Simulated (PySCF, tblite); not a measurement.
# C₃H₁₀BBrGe: geometry, infrared bands and NMR shifts

What infrared bands and NMR shifts should C₃H₁₀BBrGe (`CBC[CH2][GeH2][Br]`) show?

The runs use tblite 0.8.0 and PySCF 2.14.0, with density-fitted response routines of our own; the level of theory stands in each step. All values are computed, except where a source is named. Atoms are numbered from 0 throughout.

## 1. Starting geometry

16 atoms, charge 0, multiplicity 1; geometry from: force field or distance geometry start.

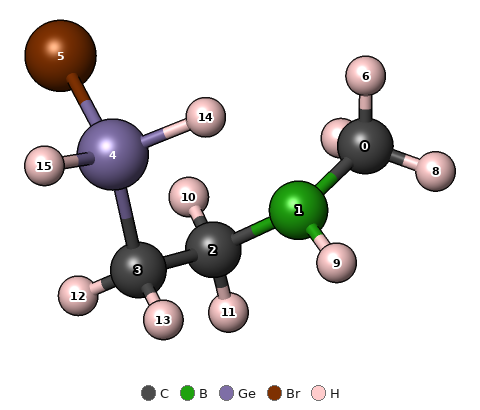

The starting geometry (carbon dark grey, boron green, germanium purple, bromine brown, hydrogen pink), atoms numbered.

## 2. Geometry optimisation with GFN2-xTB

What the job is given:

```
{"job": {"kind": "relax", "xc": "GFN2-xTB", "basis": "xTB"}, "charge": 0, "multiplicity": 1}
C      1.808200     1.471000    -0.153200
B      1.073000     0.125300     0.289500
C      0.243700    -0.631900    -0.817500
C     -0.848600    -1.445800    -0.147900
Ge    -1.922600    -0.162700     0.851200
Br    -2.835100     1.295000    -0.697800
H      1.397400     2.349700     0.370600
H      1.621000     1.686800    -1.225500
H      2.880200     1.423600     0.075800
H      1.718900    -0.581300     1.035000
H     -0.223100     0.131300    -1.490300
H      0.855800    -1.308900    -1.417800
H     -1.445400    -1.952200    -0.925200
H     -0.396000    -2.176500     0.569000
H     -0.935000     0.647700     1.748100
H     -3.000000    -0.862100     1.727100
```

Command:

```bash
> OMP_NUM_THREADS=1 python probes_run.py task.json out
```

One launch serves the whole session: the jobs run in the order shown.

What it wrote:

```text
step      E/eV     max force
  0    -510.88521    2.739
  1    -511.04840    1.965
  2    -511.22624    0.916
  3    -511.27807    0.480
  4    -511.31065    0.490
  5    -511.33260    0.427
  6    -511.36650    0.521
  7    -511.39288    0.557
  8    -511.41707    0.399
  9    -511.43395    0.255
 10    -511.44378    0.266
 11    -511.44892    0.201
 12    -511.45262    0.125
 13    -511.45557    0.129
 14    -511.45803    0.132
 15    -511.45990    0.104
 16    -511.46133    0.089
 17    -511.46256    0.101
 18    -511.46363    0.079
 19    -511.46457    0.080
 20    -511.46549    0.081
 21    -511.46652    0.092
 22    -511.46771    0.103
 23    -511.46900    0.099
 24    -511.47016    0.080
 25    -511.47101    0.067
 26    -511.47160    0.058
 27    -511.47211    0.051
 28    -511.47261    0.057
 29    -511.47304    0.053
 30    -511.47335    0.039
 31    -511.47358    0.036
 32    -511.47382    0.045
 33    -511.47408    0.055
 34    -511.47430    0.044
 35    -511.47443    0.024
 36    -511.47453    0.028
 37    -511.47463    0.027
 38    -511.47475    0.035
 39    -511.47489    0.035
 40    -511.47503    0.032
 41    -511.47519    0.039
 42    -511.47538    0.038
 43    -511.47556    0.033
 44    -511.47571    0.029
 45    -511.47585    0.028
 46    -511.47603    0.046
 47    -511.47630    0.055
 48    -511.47659    0.043
 49    -511.47680    0.032
 50    -511.47693    0.029
 51    -511.47706    0.033
 52    -511.47724    0.042
 53    -511.47742    0.037
 54    -511.47757    0.029
 55    -511.47769    0.031
 56    -511.47785    0.032
 57    -511.47810    0.050
 58    -511.47844    0.056
 59    -511.47876    0.041
 60    -511.47902    0.041
 61    -511.47928    0.042
 62    -511.47968    0.056
 63    -511.48023    0.073
 64    -511.48073    0.055
 65    -511.48102    0.029
 66    -511.48116    0.028
 67    -511.48128    0.037
 68    -511.48142    0.036
 69    -511.48155    0.028
 70    -511.48166    0.029
 71    -511.48178    0.028
 72    -511.48198    0.048
 73    -511.48219    0.050
 74    -511.48240    0.034
 75    -511.48258    0.031
 76    -511.48276    0.030
 77    -511.48297    0.050
 78    -511.48321    0.052
 79    -511.48344    0.036
 80    -511.48361    0.032
 81    -511.48375    0.028
 82    -511.48388    0.029
 83    -511.48406    0.025
 84    -511.48419    0.025
 85    -511.48432    0.029
 86    -511.48442    0.025
 87    -511.48453    0.029
 88    -511.48468    0.027
 89    -511.48484    0.029
 90    -511.48497    0.029
 91    -511.48508    0.034
 92    -511.48519    0.033
 93    -511.48534    0.032
 94    -511.48553    0.034
 95    -511.48573    0.038
 96    -511.48591    0.035
 97    -511.48603    0.054
 98    -511.48619    0.034
 99    -511.48633    0.021
100    -511.48644    0.027
101    -511.48652    0.033
102    -511.48661    0.035
103    -511.48672    0.029
104    -511.48684    0.026
105    -511.48694    0.028
106    -511.48705    0.027
107    -511.48715    0.034
108    -511.48724    0.026
109    -511.48731    0.021
110    -511.48738    0.014
111    -511.48742    0.015
112    -511.48746    0.017
113    -511.48750    0.015
114    -511.48753    0.012
115    -511.48755    0.013
116    -511.48757    0.011
117    -511.48758    0.009
```

The steps of the relaxation: (not every step is listed)

```csv
step,energy from step 0 (eV),largest force (eV/Å)
0,0.0000,2.7392
1,-0.1632,1.9648
2,-0.3410,0.9155
3,-0.3929,0.4796
4,-0.4254,0.4895
5,-0.4474,0.4270
6,-0.4813,0.5215
7,-0.5077,0.5569
8,-0.5319,0.3986
18,-0.5784,0.0789
28,-0.5874,0.0570
38,-0.5895,0.0351
48,-0.5914,0.0434
58,-0.5932,0.0557
68,-0.5962,0.0359
78,-0.5980,0.0517
88,-0.5995,0.0270
98,-0.6010,0.0340
108,-0.6020,0.0262
112,-0.6023,0.0172
113,-0.6023,0.0146
114,-0.6023,0.0122
115,-0.6023,0.0126
116,-0.6024,0.0114
117,-0.6024,0.0086
```

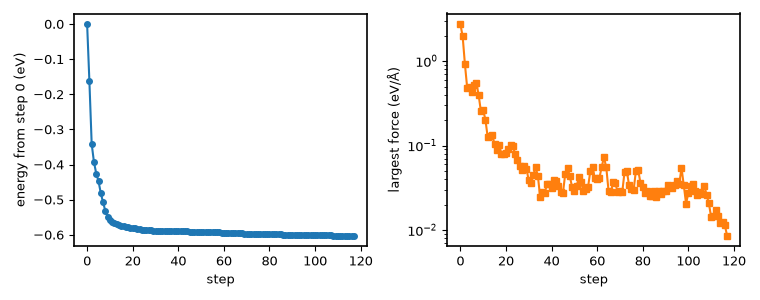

Energy and force, step by step.

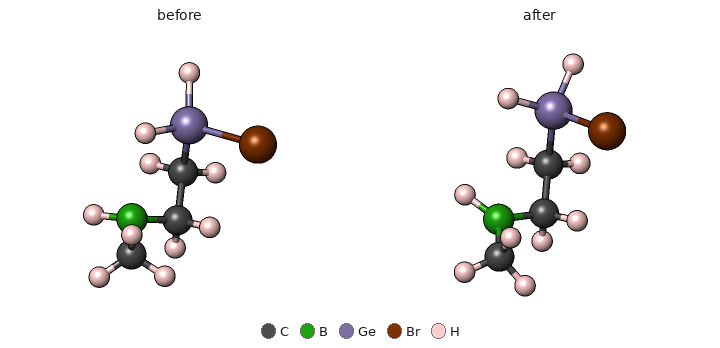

Before and after, at one scale.

Distances of close pairs at the start and the end, largest changes first:

```csv
bond,before (Å),after (Å),change (Å)
Ge4–H14,1.561,1.515,-0.046
B1–H9,1.213,1.176,-0.037
C3–Ge4,1.949,1.985,+0.036
Ge4–H15,1.555,1.520,-0.035
Ge4–Br5,2.315,2.281,-0.034
C0–B1,1.596,1.565,-0.031
C3–H13,1.119,1.091,-0.029
C2–H10,1.119,1.095,-0.024
```

The end geometry stands in the next job.

## 3. Infrared spectrum with GFN2-xTB

What the job is given:

```
{"job": {"kind": "ir", "xc": "GFN2-xTB", "basis": "xTB"}, "charge": 0, "multiplicity": 1}
C      1.989426     1.458399    -0.370999
B      1.242521     0.181289     0.138962
C      0.263895    -0.598530    -0.822482
C     -0.814389    -1.427364    -0.118918
Ge    -2.020409    -0.319944     1.003701
Br    -2.620177     1.532975    -0.182891
H      1.385131     2.322818    -0.086122
H      2.098463     1.506303    -1.451833
H      2.965632     1.611223     0.083714
H      1.377448    -0.182898     1.248909
H     -0.211757     0.082547    -1.535911
H      0.871605    -1.274178    -1.436669
H     -1.430997    -1.962695    -0.848731
H     -0.353420    -2.177296     0.525030
H     -1.413075     0.239916     2.274226
H     -3.337495    -0.983620     1.371052
```

What it wrote:

```text
mode    cm-1     km/mol
  1      12.6      2.11
  2      25.4      0.46
  3      91.6      3.19
  4     104.7      0.47
  5     131.7      5.88
  6     223.8      1.61
  7     248.7      3.43
  8     292.0      8.90
  9     355.3     28.23
 10     434.5     29.68
 11     509.0      1.33
 12     550.0     10.41
 13     599.2      8.95
 14     664.1    255.35
 15     677.2    128.37
 16     758.3    114.01
 17     812.3    211.93
 18     818.3    112.48
 19     866.0    187.05
 20     956.3      0.54
 21    1011.8     13.41
 22    1039.2      9.70
 23    1084.2     49.79
 24    1120.3     42.32
 25    1173.3     98.15
 26    1251.1      6.13
 27    1319.8     30.00
 28    1380.7     44.07
 29    1446.8      0.79
 30    1462.7     17.84
 31    1470.4      2.11
 32    1489.6      0.76
 33    1835.3    251.10
 34    1911.3    437.45
 35    2586.9    120.03
 36    2912.2     45.97
 37    2915.3     36.68
 38    2951.3     32.30
 39    2967.9     34.04
 40    2978.1     22.09
 41    3032.1     31.53
 42    3037.1     24.84
```

The strongest bands and the atoms that carry them (share of the mass-weighted mode):

```csv
cm⁻¹,km/mol,atoms
664,255.3,"H14 37 %, H15 26 %, H6 10 %"
677,128.4,"H15 25 %, H6 17 %, H11 10 %"
758,114.0,"C3 20 %, H12 19 %, H13 16 %"
812,211.9,"H15 34 %, H14 29 %"
866,187.1,"B1 28 %, H9 23 %, C2 11 %, H6 11 %"
1835,251.1,"H15 68 %, H14 31 %"
1911,437.4,"H14 68 %, H15 30 %"
2587,120.0,H9 92 %
```

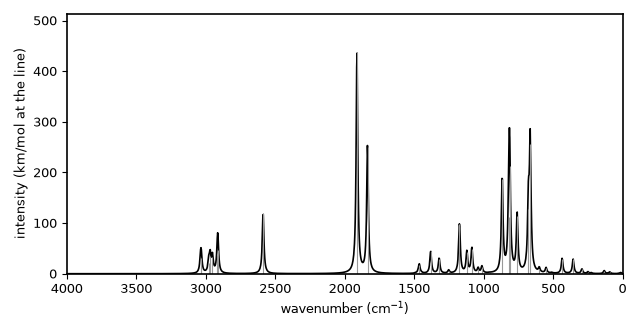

The infrared spectrum from these modes, unscaled. Lines are broadened to a width of 14 cm⁻¹ (Lorentzian).

## 4. NMR shieldings: PBE0/pcSseg-1

Settings changed since step 3:

```diff
@@ -1,2 +1,2 @@
-{"job": {"kind": "ir", "xc": "GFN2-xTB", "basis": "xTB"}, "charge": 0, "multiplicity": 1}
+{"job": {"kind": "nmr", "xc": "PBE0", "basis": "pcSseg-1"}, "charge": 0, "multiplicity": 1}
 C      1.989426     1.458399    -0.370999
```

Method: GIAO PBE0/pcSseg-1 NMR shielding, non-relativistic, gas phase.

What it wrote:

```text
coarse grid: 60192 points
cycle   1  E = -4795.0205971204  dE = -1.561e+00  |g| = 1.158e+00  |ddm| = 3.606e+00
cycle   2  E = -4794.9902353165  dE =  3.036e-02  |g| = 1.041e+00  |ddm| = 1.173e+00
cycle   3  E = -4795.1167741516  dE = -1.265e-01  |g| = 1.869e-01  |ddm| = 7.849e-01
cycle   4  E = -4795.1214852941  dE = -4.711e-03  |g| = 4.050e-02  |ddm| = 1.500e-01
cycle   5  E = -4795.1217187591  dE = -2.335e-04  |g| = 8.632e-03  |ddm| = 3.525e-02
cycle   6  E = -4795.1217374856  dE = -1.873e-05  |g| = 1.777e-03  |ddm| = 8.502e-03
cycle   7  E = -4795.1217380149  dE = -5.293e-07  |g| = 6.332e-04  |ddm| = 2.231e-03
final grid: 124664 points
cycle   8  E = -4795.1216937783  dE = -1.322e-09  |g| = 9.107e-04  |ddm| = 2.575e-03
cycle   9  E = -4795.1216936481  dE =  1.303e-07  |g| = 1.231e-03  |ddm| = 2.233e-03
cycle  10  E = -4795.1216939598  dE = -3.118e-07  |g| = 6.090e-05  |ddm| = 1.206e-03
cycle  11  E = -4795.1216939606  dE = -7.221e-10  |g| = 9.764e-06  |ddm| = 6.207e-05
converged SCF energy = -4795.1216939606

GIAO shielding tensors (ppm)
atom      isotropic    diamagn.    paramagn.     s11        s22        s33       span
  0 C      170.034     252.430     -82.395    142.577    176.543    190.983     48.406
  1 B        7.254     191.607    -184.353    -69.200    -27.817    118.777    187.977
  2 C      158.237     252.373     -94.136    131.043    163.943    179.727     48.684
  3 C      166.890     249.489     -82.599    161.407    166.734    172.529     11.122
  4 Ge    1366.518    2754.175   -1387.657   1200.077   1397.252   1502.226    302.148
  5 Br    2882.698    3125.183    -242.485   2776.668   2914.281   2957.147    180.479
  6 H       30.945      30.522       0.423     26.820     30.307     35.709      8.889
  7 H       30.447      30.832      -0.385     26.637     30.443     34.262      7.625
  8 H       30.305      28.921       1.384     26.303     27.961     36.652     10.349
  9 H       23.660      31.138      -7.478     15.591     25.401     29.989     14.399
 10 H       29.321      33.140      -3.819     24.289     31.029     32.645      8.356
 11 H       30.176      30.767      -0.591     23.752     29.491     37.285     13.533
 12 H       29.951      29.523       0.429     24.951     28.013     36.890     11.939
 13 H       30.049      30.424      -0.375     25.168     27.571     37.408     12.240
 14 H       26.418      28.290      -1.872     19.440     21.805     38.009     18.569
 15 H       26.261      27.149      -0.888     18.448     21.724     38.610     20.162
```

Run time: 89 s. Hardware: 1 thread of Intel Xeon at 2.50GHz, shared host; peak memory 0.85 GiB.

The references, computed at this level on geometries of the same kind, shield at (ppm): 1H TMS 31.72, 13C TMS 186.9, 11B BF3·OEt2 100.1, 73Ge GeMe4 1331, 79Br HBr 2622. Their shielding less the atom's gives the shift. The references are single molecules in the gas phase. Atoms listed in one row are averaged.

```csv
atoms,environment,σ (ppm),δ (ppm)
C2,sp3 CH2 bonded to B,158.2,28.7
C3,sp3 CH2 bonded to Ge,166.9,20.0
C0,methyl carbon bonded to B,170.0,16.9
H9,hydrogen on a boron bonded to 2 C,23.66,8.06
"H14, H15","hydrogen on a germanium bonded to C, Br",26.34,5.38
"H10, H11",hydrogen on an sp3 CH2 bonded to B,29.75,1.97
"H12, H13",hydrogen on an sp3 CH2 bonded to Ge,30.00,1.72
"H6, H7, H8",hydrogen on a methyl carbon bonded to B,30.57,1.15
B1,"boron bonded to 2 C, H",7.3,92.8
Ge4,"germanium bonded to C, Br, 2 H",1367,-36
Br5,bromine bonded to Ge,2883,-261
```

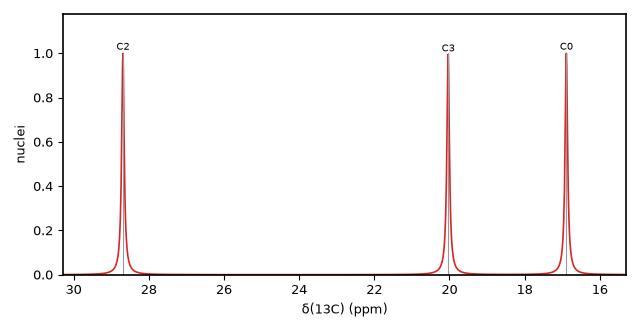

13C lines at the computed shifts, without couplings. Lines are broadened to a width of 0.08 ppm (Lorentzian).

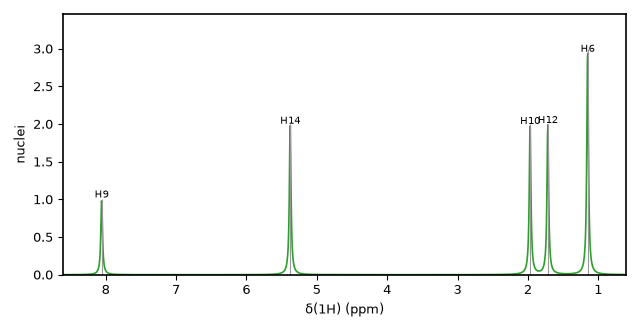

1H lines at the computed shifts, without couplings. Lines are broadened to a width of 0.03 ppm (Lorentzian).

Charges from the same density, by scheme (e):

```csv
atoms,Mulliken,IAO,Hirshfeld,ESP fit
C0,-0.52,-0.58,-0.19,-0.66
B1,0.31,0.21,0.18,0.53
C2,-0.44,-0.40,-0.15,-0.37
C3,-0.46,-0.48,-0.14,-0.04
Ge4,0.46,0.60,0.34,0.15
Br5,-0.38,-0.28,-0.15,-0.18
```

Mulliken charges:

C0 -0.52; B1 0.31; C2 -0.44; C3 -0.46; Ge4 0.46; Br5 -0.38; H6 0.14; H7 0.12; H8 0.13; H9 0.03; H10 0.14; H11 0.15; H12 0.15; H13 0.15; H14 0.02; H15 0.02

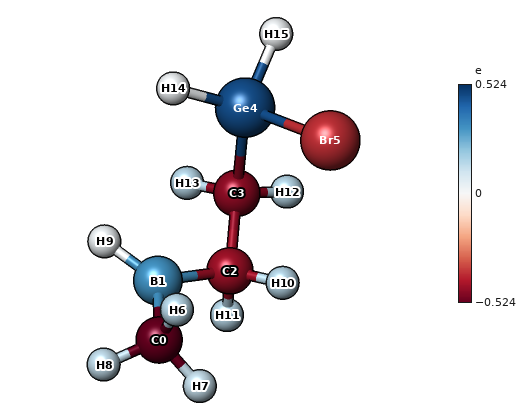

Mulliken charges, as colours on the atoms.

Mayer bond orders: C0–B1 1.07, B1–C2 0.99, C2–C3 1.03, C3–Ge4 0.97, Ge4–Br5 0.90.

## 5. Results

```
                                                              quantity                             value
                             strongest single infrared mode (GFN2-xTB)             1911 cm⁻¹, 437 km/mol
                                          zero-point energy (GFN2-xTB)                     73.6 kcal/mol
                                13C shifts against TMS (PBE0/pcSseg-1)              28.7, 20.0, 16.9 ppm
1H shifts against TMS (PBE0/pcSseg-1, means over atoms taken as alike)  8.06, 5.38, 1.97, 1.72, 1.15 ppm
                           11B shifts against BF3·OEt2 (PBE0/pcSseg-1)                          92.8 ppm
                             73Ge shifts against GeMe4 (PBE0/pcSseg-1)                           -36 ppm
                               79Br shifts against HBr (PBE0/pcSseg-1)                          -261 ppm
```

Relaxing lowered the energy by 0.602 eV in 117 steps; the close pair that moved most is Ge4–H14, from 1.561 to 1.515 Å. All 42 modes are real, so the xTB geometry is a minimum. The strongest single mode, at 1911 cm⁻¹, moves mainly H14. GFN2-xTB is a fitted tight-binding method: band positions and strengths are rough. Its intensities can rank the bands wrongly. At PBE0/pcSseg-1: The widest tensor belongs to Ge4: span 302 ppm, with a paramagnetic part of -1388 ppm. Spin-orbit coupling is left out, which matters for shieldings and couplings at and beside the heavy atoms.
